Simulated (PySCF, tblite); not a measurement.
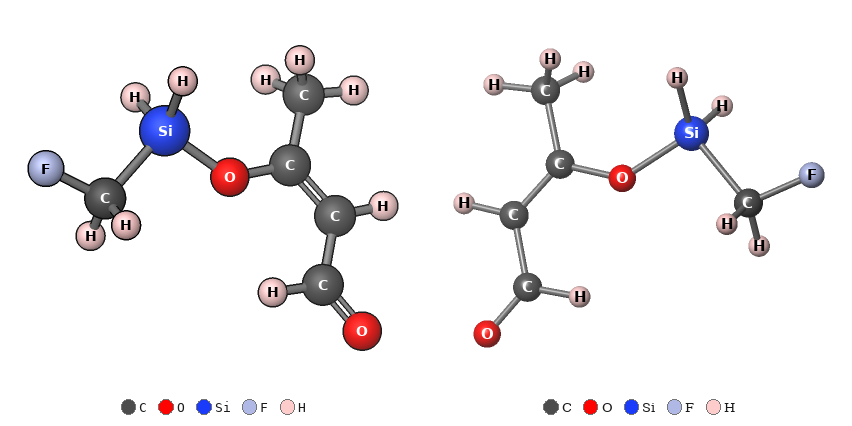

Two views of one molecule.

The geometry was computed by an optimisation with GFN2-xTB. A GFN2-xTB frequency run at this geometry shows a minimum.

**Count the atoms of each element.**

C5H9FO2Si, 18 atoms: 5 carbon, 9 hydrogen, 1 fluorine, 2 oxygen and 1 silicon.

**What is its SMILES?**

C/C(=C/C=O)O[SiH2]CF

**Does it have rings?**

It has no ring.

More results for the same structure follow; atom numbers are the same in all pictures, views and colours differ.

NMR shielding

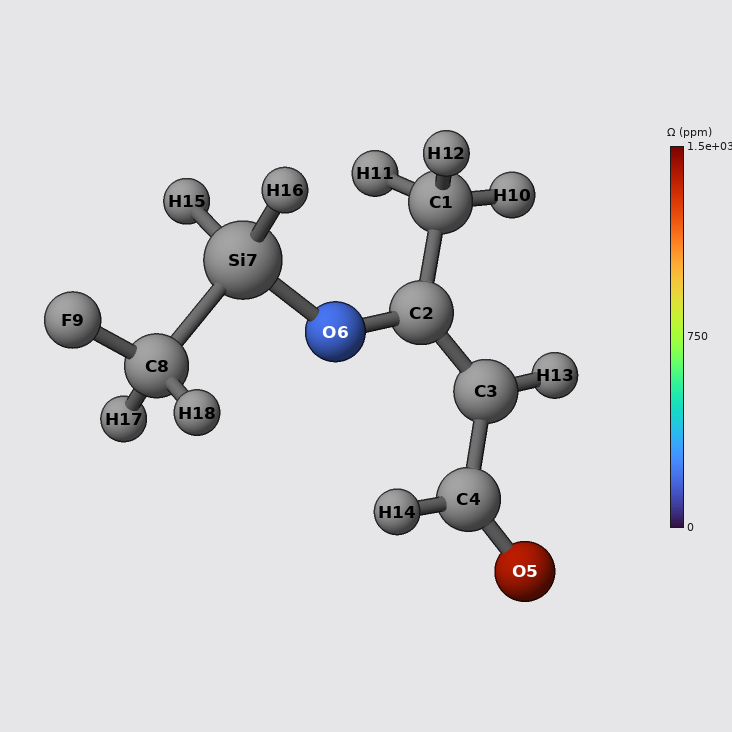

The O atoms are coloured by the span of their shielding tensor. A GFN2-xTB frequency run at this geometry shows a minimum. Method: GIAO PBE0/pcSseg-1 NMR shielding, non-relativistic, gas phase (PySCF 2.14.0). Principal shieldings σ11 ≤ σ22 ≤ σ33, span Ω = σ33 − σ11, skew κ = 3(σiso − σ22)/Ω.

**Which O atom has the most anisotropic shielding?**

O5, with a span of 1388 ppm.

Give the shielding tensors of the O atoms.

```tsv
atom	σ11	σ22	σ33	σiso	Ω	κ
O5	−1001.9	−394.7	386.1	−336.8	1387.9	0.13
O6	118.0	213.5	322.4	218.0	204.4	0.07
```

Shieldings and span in ppm.

Electronic properties

A GFN2-xTB frequency run at this geometry shows a minimum. Method: PBE0/pcSseg-1, gas phase (PySCF 2.14.0).

**What is the dipole moment?**

4.29 D.

**Give the HOMO–LUMO gap at this level.**

5.66 eV.

**Give the HOMO energy (Kohn–Sham orbital) at this level.**

−7.05 eV.

Charges

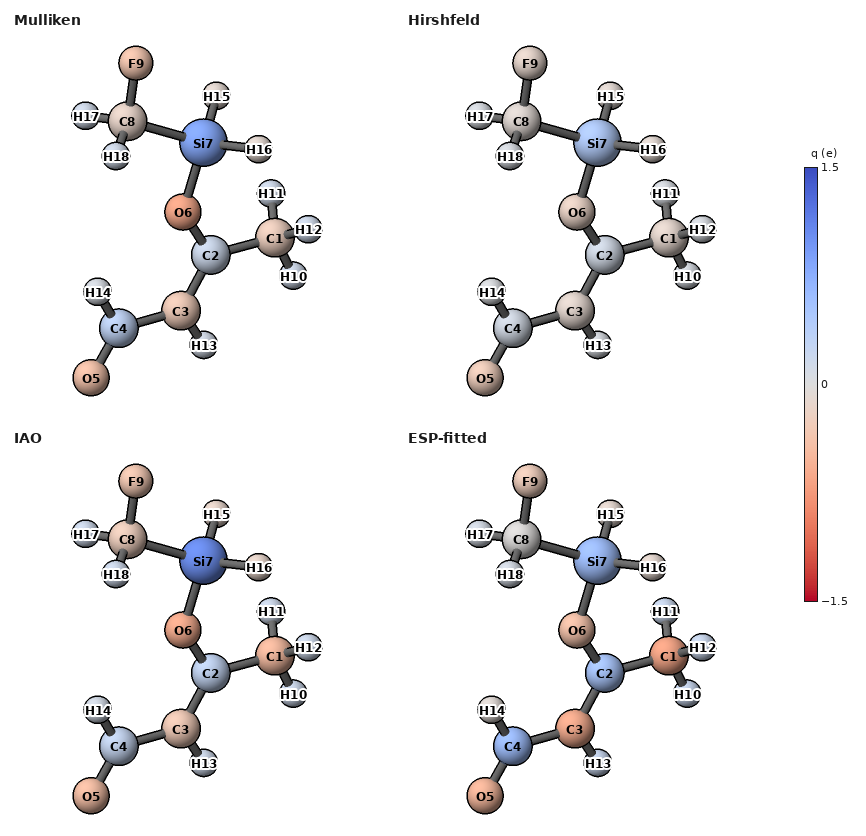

Atomic charges of one calculation by 4 schemes, on one colour scale. A GFN2-xTB frequency run at this geometry shows a minimum. Level of theory: PBE0/pcSseg-1 (PySCF 2.14.0).

**On which atom do the schemes disagree most?**

On Si7 (from 0.42 to 1.00 e).

List the charges (e), one line for each set of equivalent atoms.

| atom | Mulliken | Hirshfeld | IAO | ESP-fitted |
| --- | --- | --- | --- | --- |
| C1 | −0.22 | −0.11 | −0.45 | −0.64 |
| C2 | 0.17 | 0.12 | 0.26 | 0.48 |
| C3 | −0.27 | −0.10 | −0.28 | −0.58 |
| C4 | 0.30 | 0.10 | 0.24 | 0.58 |
| O5 | −0.38 | −0.25 | −0.41 | −0.49 |
| O6 | −0.61 | −0.17 | −0.58 | −0.38 |
| Si7 | 0.79 | 0.42 | 1.00 | 0.57 |
| C8 | −0.14 | −0.06 | −0.25 | −0.01 |
| F9 | −0.35 | −0.13 | −0.33 | −0.25 |
| H10 | 0.15 | 0.06 | 0.17 | 0.20 |
| H11 | 0.15 | 0.05 | 0.16 | 0.19 |
| H12 | 0.15 | 0.05 | 0.16 | 0.19 |
| H13 | 0.11 | 0.05 | 0.16 | 0.22 |
| H14 | 0.07 | 0.03 | 0.09 | −0.06 |
| H15 | −0.09 | −0.07 | −0.14 | −0.10 |
| H16 | −0.09 | −0.07 | −0.14 | −0.10 |
| H17 | 0.14 | 0.05 | 0.16 | 0.09 |
| H18 | 0.14 | 0.05 | 0.16 | 0.09 |

Quadrupole coupling

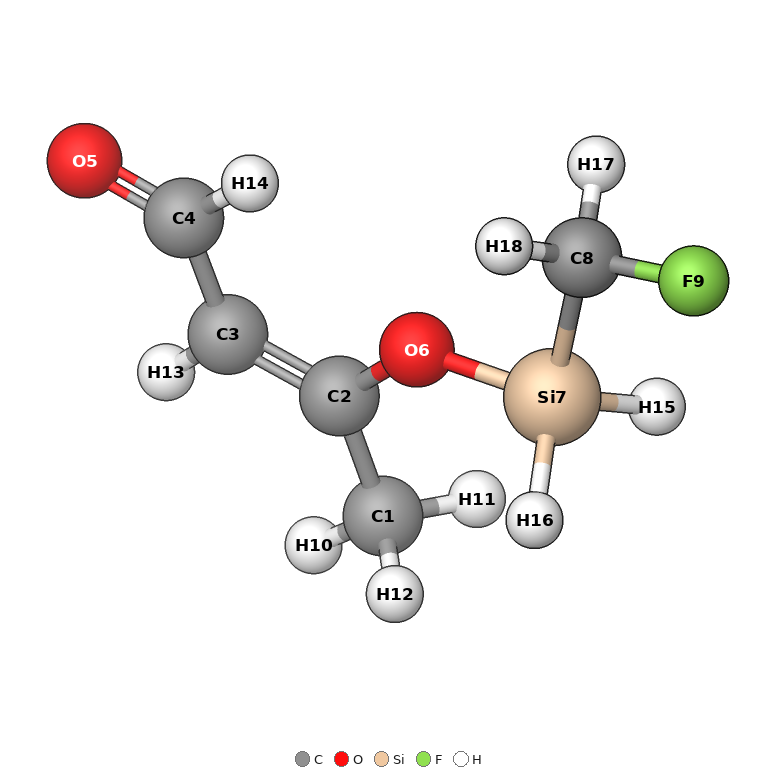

A GFN2-xTB frequency run at this geometry shows a minimum. Electric field gradients from the ground-state density, PBE0/pcSseg-1 (PySCF 2.14.0), non-relativistic apart from any core potentials.

Give the largest field-gradient component, the quadrupole coupling constant and the asymmetry for 17O at O5 (Q = −25.6 mb), 17O at O6 (Q = −25.6 mb), 2H at H10 (Q = 2.86 mb), 2H at H11 (Q = 2.86 mb).

```tsv
atom	V_zz (a.u.)	e²qQ/h (MHz)	η
O5	−2.047	12.31	0.47
O6	1.589	−9.55	0.04
H10	0.316	0.212	0.04
H11	0.309	0.207	0.03
```

Mulliken values depend strongly on the basis set and can even reverse the polarity of a bond. The geometry is semi-empirical. Around Si such bond lengths and angles can be off by a tenth of an ångström or more and by several degrees, and values that hang on the shape move with them.

Wall time with 18 atoms in the input: PBE0/pcSseg-1 NMR shielding in PySCF, 38 s, on one thread of Arm Neoverse V2. The hosts were shared with other jobs.
